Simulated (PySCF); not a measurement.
Geometry relaxation of CH₅O₄Si

System: CH₅O₄Si, multiplicity 2, SMILES [O]C(O)(O)O[SiH3].
Method: PBE0-D3(BJ)/def2-SVP geometry optimisation, gas phase (PySCF 2.14.0).

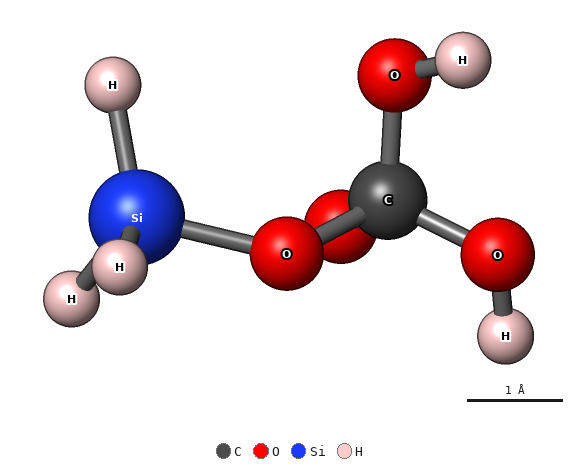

Figure 1. The input geometry (ball-and-stick view, seen at a tilt).

**Input file**
```
{"job": {"xc": "PBE0", "basis": "def2-SVP", "d3": "d3bj", "grid": 2, "kind": "geom", "shake": 0.01}, "charge": 0, "multiplicity": 2}
C      0.203709     0.228861     0.942001
O      0.424375    -0.378599    -0.359510
Si    -0.398175    -0.053529    -1.724048
O     -1.033332    -0.105510     1.344066
O      1.089073    -0.281982     1.807589
O      0.336808     1.493758     0.596447
H      0.227683     1.057850    -2.453903
H     -1.805058     0.059272    -1.536452
H      0.034403    -1.347729    -2.275461
H     -0.981652    -0.859814     1.959613
H      1.934854     0.158922     1.709957
```

The first line tells a small driver script what to run in PySCF; the rest is the geometry in Å.

Launched with:
```bash
OMP_NUM_THREADS=1 python <driver script> task.json out
```

**The program's output**
```
step   0  E = -630.62399159  max force = 0.052460
step   1  E = -630.63881677  max force = 0.010553
step   2  E = -630.63987147  max force = 0.005443
step   3  E = -630.64021753  max force = 0.003216
step   4  E = -630.64054302  max force = 0.004125
step   5  E = -630.64075532  max force = 0.004636
step   6  E = -630.64083566  max force = 0.002578
step   7  E = -630.64086151  max force = 0.001048
step   8  E = -630.64087287  max force = 0.000530
step   9  E = -630.64088083  max force = 0.000796
step  10  E = -630.64088496  max force = 0.000703
step  11  E = -630.64088688  max force = 0.000376
optimisation converged
```

**Trajectory as extended XYZ (Å, eV, eV/Å), 12 frames, from step=0 to step=11**
```
11
Properties=species:S:1:pos:R:3:forces:R:3 step=0 energy=-17160.15287
C     0.2037    0.2289    0.9420   -0.2097  -1.1845  -1.2491
O     0.4244   -0.3786   -0.3595    1.3982   0.5564   2.6976
Si   -0.3982   -0.0535   -1.7241    0.7432  -0.4994  -1.5795
O    -1.0333   -0.1055    1.3441   -1.1573  -0.2369   0.9071
O     1.0891   -0.2820    1.8076    0.5934  -0.2663   0.9795
O     0.3368    1.4938    0.5965    0.0893   0.7233  -0.0828
H     0.2277    1.0578   -2.4539   -0.0858   0.3754  -0.2796
H    -1.8051    0.0593   -1.5365   -1.3339   0.2467   0.1160
H     0.0344   -1.3477   -2.2755   -0.3844  -0.2796  -0.9708
H    -0.9817   -0.8598    1.9596    0.0945   0.4581  -0.3668
H     1.9348    0.1589    1.7100    0.2525   0.1068  -0.1716
11
Properties=species:S:1:pos:R:3:forces:R:3 step=1 energy=-17160.55628
C     0.2013    0.1922    0.9495   -0.0359  -0.2166  -0.4420
O     0.4801   -0.4078   -0.2956    0.1043  -0.1201  -0.0941
Si   -0.3525   -0.1047   -1.7536    0.5426  -0.2014   0.1097
O    -1.0535   -0.1068    1.3867   -0.1641   0.1993  -0.0467
O     1.0984   -0.2507    1.8759    0.0374   0.0808   0.2988
O     0.3286    1.4752    0.5645   -0.0827   0.2050   0.3033
H     0.2354    1.0673   -2.4482   -0.0391   0.0872  -0.0394
H    -1.7906    0.0444   -1.5165   -0.4052   0.1065   0.0735
H    -0.0613   -1.3340   -2.5320   -0.0584  -0.0560  -0.1070
H    -0.9860   -0.8173    2.0325    0.0707  -0.0551   0.0781
H     1.9330    0.2136    1.7470    0.0305  -0.0296  -0.1341
11
Properties=species:S:1:pos:R:3:forces:R:3 step=2 energy=-17160.58498
C     0.1989    0.1878    0.9430   -0.0516  -0.1935  -0.2799
O     0.5021   -0.4160   -0.2994    0.0103   0.1568   0.1996
Si   -0.3323   -0.1190   -1.7561    0.0665  -0.0722   0.0884
O    -1.0573   -0.1126    1.3788   -0.0745  -0.0327  -0.0553
O     1.0906   -0.2346    1.8877    0.0604   0.0177   0.1178
O     0.3031    1.4876    0.6044   -0.0007   0.1472  -0.0298
H     0.2471    1.0577   -2.4585   -0.0141   0.0108  -0.0053
H    -1.7825    0.0681   -1.4910   -0.0183   0.0257  -0.0058
H    -0.0878   -1.3486   -2.5595   -0.0256   0.0162   0.0080
H    -0.9760   -0.8173    2.0322    0.0006  -0.0092   0.0264
H     1.9268    0.2183    1.7285    0.0471  -0.0669  -0.0642
11
Properties=species:S:1:pos:R:3:forces:R:3 step=3 energy=-17160.59440
C     0.1933    0.1923    0.9392    0.0186  -0.1654  -0.1301
O     0.5209   -0.4067   -0.2897    0.0370   0.1117   0.0256
Si   -0.3189   -0.1229   -1.7431   -0.1400   0.0224  -0.0048
O    -1.0659   -0.1260    1.3586    0.0542  -0.0475   0.0603
O     1.0871   -0.2189    1.8914   -0.0688   0.0657   0.1105
O     0.2797    1.4990    0.6090   -0.0109   0.0896  -0.0290
H     0.2524    1.0513   -2.4591    0.0103  -0.0227   0.0067
H    -1.7707    0.0842   -1.4657    0.0972  -0.0130  -0.0247
H    -0.0993   -1.3566   -2.5473    0.0017   0.0114   0.0295
H    -0.9802   -0.8246    2.0194   -0.0154   0.0181  -0.0064
H     1.9342    0.2003    1.6975    0.0162  -0.0704  -0.0376
11
Properties=species:S:1:pos:R:3:forces:R:3 step=4 energy=-17160.60326
C     0.1869    0.1994    0.9326   -0.0039  -0.0492   0.1726
O     0.5436   -0.3827   -0.2861    0.0663   0.0510  -0.0275
Si   -0.3076   -0.1207   -1.7349   -0.2121   0.0659  -0.0862
O    -1.0679   -0.1482    1.3455    0.0284  -0.0380   0.0235
O     1.0738   -0.1939    1.9033   -0.0425   0.0840  -0.0333
O     0.2398    1.5168    0.6174   -0.0064  -0.0178  -0.0289
H     0.2614    1.0387   -2.4768    0.0335  -0.0307   0.0141
H    -1.7547    0.1091   -1.4496    0.1066  -0.0295  -0.0128
H    -0.1125   -1.3680   -2.5212    0.0205  -0.0094   0.0154
H    -0.9699   -0.8371    2.0155   -0.0042   0.0351  -0.0338
H     1.9401    0.1581    1.6644    0.0139  -0.0614  -0.0031
11
Properties=species:S:1:pos:R:3:forces:R:3 step=5 energy=-17160.60903
C     0.1772    0.2111    0.9347    0.0201   0.0897   0.2384
O     0.5573   -0.3485   -0.2827    0.0522  -0.0063  -0.0691
Si   -0.3030   -0.1146   -1.7323   -0.0990   0.0307  -0.0750
O    -1.0711   -0.1677    1.3418    0.0456   0.0029  -0.0040
O     1.0671   -0.1679    1.9103   -0.0624   0.0373  -0.0670
O     0.1952    1.5356    0.6307   -0.0075  -0.0845  -0.0122
H     0.2760    1.0231   -2.4979    0.0276  -0.0173   0.0057
H    -1.7429    0.1293   -1.4480    0.0296  -0.0167   0.0067
H    -0.1151   -1.3813   -2.4886    0.0118  -0.0083  -0.0031
H    -0.9573   -0.8499    2.0151   -0.0028  -0.0030  -0.0118
H     1.9494    0.1021    1.6269   -0.0153  -0.0245  -0.0085
11
Properties=species:S:1:pos:R:3:forces:R:3 step=6 energy=-17160.61122
C     0.1719    0.2217    0.9413   -0.0174   0.0809   0.1326
O     0.5608   -0.3260   -0.2808    0.0274  -0.0098  -0.0648
Si   -0.3026   -0.1109   -1.7337    0.0073  -0.0033  -0.0131
O    -1.0709   -0.1749    1.3461    0.0054   0.0230  -0.0042
O     1.0646   -0.1552    1.9129   -0.0221   0.0215  -0.0408
O     0.1724    1.5470    0.6406    0.0018  -0.0905   0.0059
H     0.2876    1.0123   -2.5113    0.0088  -0.0037  -0.0025
H    -1.7393    0.1376   -1.4513   -0.0159  -0.0012   0.0090
H    -0.1134   -1.3888   -2.4713   -0.0007  -0.0020  -0.0075
H    -0.9487   -0.8602    2.0145    0.0013  -0.0109  -0.0119
H     1.9504    0.0687    1.6030    0.0042  -0.0039  -0.0027
11
Properties=species:S:1:pos:R:3:forces:R:3 step=7 energy=-17160.61192
C     0.1701    0.2263    0.9467   -0.0170   0.0539   0.0205
O     0.5613   -0.3176   -0.2799    0.0068  -0.0109  -0.0338
Si   -0.3026   -0.1097   -1.7345    0.0334  -0.0117   0.0214
O    -1.0717   -0.1736    1.3496    0.0104   0.0177   0.0063
O     1.0651   -0.1510    1.9139   -0.0095  -0.0047  -0.0014
O     0.1679    1.5495    0.6452   -0.0002  -0.0367   0.0029
H     0.2920    1.0078   -2.5166   -0.0020   0.0022  -0.0034
H    -1.7391    0.1389   -1.4518   -0.0170   0.0047   0.0028
H    -0.1127   -1.3910   -2.4667   -0.0050  -0.0003  -0.0044
H    -0.9487   -0.8670    2.0093   -0.0001  -0.0168  -0.0073
H     1.9512    0.0588    1.5949    0.0002   0.0026  -0.0035
11
Properties=species:S:1:pos:R:3:forces:R:3 step=8 energy=-17160.61223
C     0.1698    0.2298    0.9495   -0.0198   0.0041  -0.0272
O     0.5628   -0.3139   -0.2791    0.0029   0.0003  -0.0090
Si   -0.3018   -0.1096   -1.7335    0.0184  -0.0086   0.0217
O    -1.0717   -0.1714    1.3503   -0.0035   0.0145   0.0127
O     1.0643   -0.1494    1.9152    0.0112  -0.0046   0.0142
O     0.1679    1.5513    0.6471    0.0006  -0.0049  -0.0002
H     0.2939    1.0046   -2.5198   -0.0043   0.0028  -0.0014
H    -1.7384    0.1412   -1.4491   -0.0041   0.0043  -0.0025
H    -0.1151   -1.3928   -2.4637   -0.0038   0.0007   0.0004
H    -0.9493   -0.8750    1.9994    0.0001  -0.0109  -0.0091
H     1.9505    0.0566    1.5938    0.0023   0.0025   0.0005
11
Properties=species:S:1:pos:R:3:forces:R:3 step=9 energy=-17160.61245
C     0.1698    0.2324    0.9514   -0.0055  -0.0276  -0.0409
O     0.5650   -0.3115   -0.2782   -0.0002   0.0054   0.0172
Si   -0.3007   -0.1096   -1.7316   -0.0045  -0.0020   0.0058
O    -1.0721   -0.1688    1.3502   -0.0021   0.0074   0.0115
O     1.0638   -0.1477    1.9171    0.0115  -0.0058   0.0164
O     0.1689    1.5524    0.6482   -0.0009   0.0233  -0.0042
H     0.2955    1.0012   -2.5223   -0.0022   0.0013   0.0011
H    -1.7368    0.1457   -1.4457    0.0061   0.0022  -0.0041
H    -0.1197   -1.3949   -2.4597   -0.0009   0.0001   0.0030
H    -0.9511   -0.8854    1.9853   -0.0005  -0.0061  -0.0066
H     1.9502    0.0575    1.5955   -0.0009   0.0018   0.0010
11
Properties=species:S:1:pos:R:3:forces:R:3 step=10 energy=-17160.61256
C     0.1698    0.2339    0.9521    0.0043  -0.0362  -0.0248
O     0.5668   -0.3098   -0.2773    0.0014   0.0076   0.0229
Si   -0.3000   -0.1094   -1.7299   -0.0138   0.0017  -0.0076
O    -1.0722   -0.1676    1.3497   -0.0039   0.0043   0.0063
O     1.0633   -0.1465    1.9186    0.0066  -0.0011   0.0068
O     0.1688    1.5538    0.6492   -0.0020   0.0242  -0.0035
H     0.2979    0.9980   -2.5242    0.0007  -0.0004   0.0016
H    -1.7350    0.1515   -1.4436    0.0071   0.0003  -0.0023
H    -0.1243   -1.3970   -2.4551    0.0008   0.0000   0.0025
H    -0.9520   -0.8947    1.9730   -0.0004  -0.0012  -0.0036
H     1.9498    0.0590    1.5976   -0.0008   0.0009   0.0016
11
Properties=species:S:1:pos:R:3:forces:R:3 step=11 energy=-17160.61261
C     0.1696    0.2341    0.9521    0.0076  -0.0193  -0.0028
O     0.5678   -0.3087   -0.2766    0.0001   0.0060   0.0136
Si   -0.2994   -0.1089   -1.7291   -0.0099   0.0015  -0.0095
O    -1.0725   -0.1679    1.3493   -0.0021  -0.0005   0.0018
O     1.0629   -0.1458    1.9195   -0.0008   0.0014  -0.0017
O     0.1673    1.5546    0.6504    0.0007   0.0119  -0.0030
H     0.3009    0.9958   -2.5253    0.0022  -0.0010   0.0009
H    -1.7334    0.1567   -1.4434    0.0031  -0.0004   0.0000
H    -0.1273   -1.3984   -2.4517    0.0009   0.0000   0.0006
H    -0.9525   -0.9006    1.9661   -0.0008   0.0002  -0.0009
H     1.9494    0.0605    1.5989   -0.0010   0.0004   0.0010
```

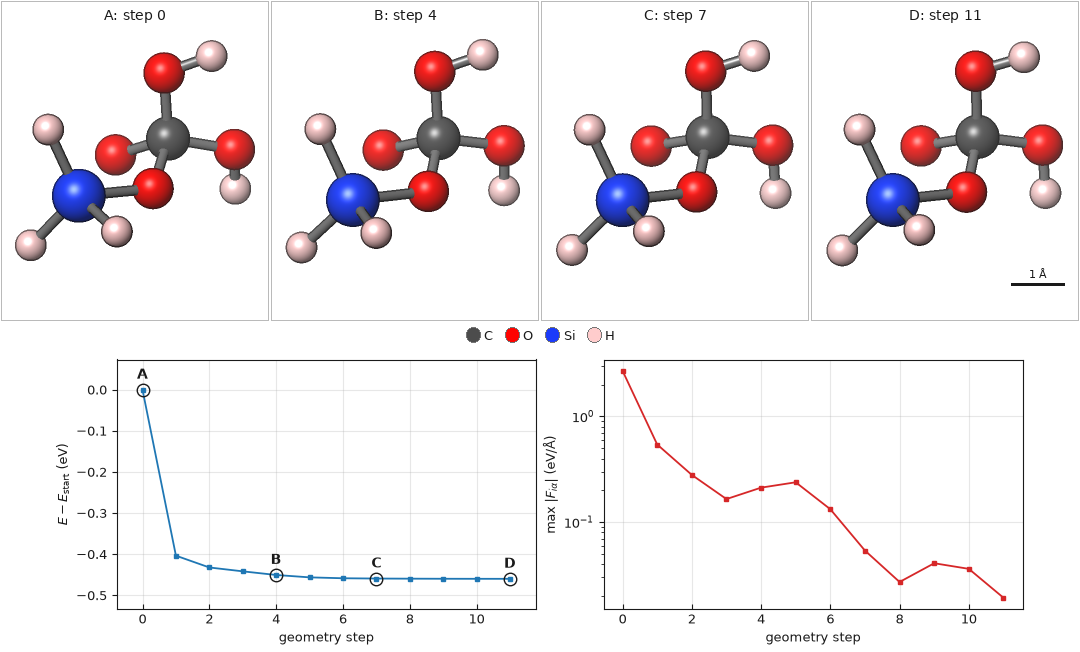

Figure 2. Frames of the relaxation (ball-and-stick view, seen at a tilt) above the curves, on which the letters mark them (steps are counted from 0).

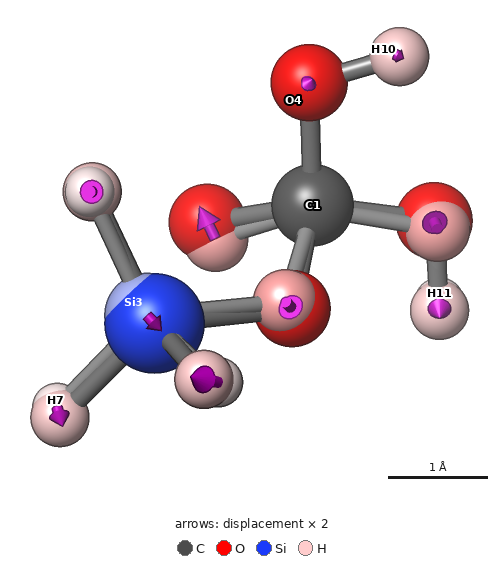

Figure 3. Start (faint) and end (solid) with the displacements as pink arrows, magnified 2 times (ball-and-stick view, seen at a tilt). The two geometries are laid on each other by the best rigid fit. The largest move after the best rigid fit is that of H9, 0.25 Å. Largest moves by element: H 0.25 Å, O 0.19 Å, Si 0.11 Å, C 0.04 Å. Among the contacts that change: O2–Si3 1.626 → 1.703 Å, Si3–H8 1.424 → 1.486 Å, C1–O2 1.453 → 1.401 Å, C1–O6 1.318 → 1.355 Å. Among the angles that change: O2–Si3–H9 89.4° → 104.7°, O2–C1–O4 107.7° → 113.6°, H7–Si3–H8 115.2° → 111.1°. The energy falls by 0.460 eV in 11 geometry steps. Largest force component: 2.7 eV/Å at the start, 0.019 eV/Å at the end. (Atoms are counted from 1 in the order of the input.)

**Summary**

- outcome: converged
- total energy: −630.640887 hartree
- ⟨S²⟩: 0.754
- dipole moment: 1.72 D
- point group: C1
- hardware: 1 CPU thread, shared host
- wall time: 1.7 min
- peak memory: 0.64 GiB

Hardware used: one thread of Intel Xeon 6975P-C. The machine was shared with other jobs.
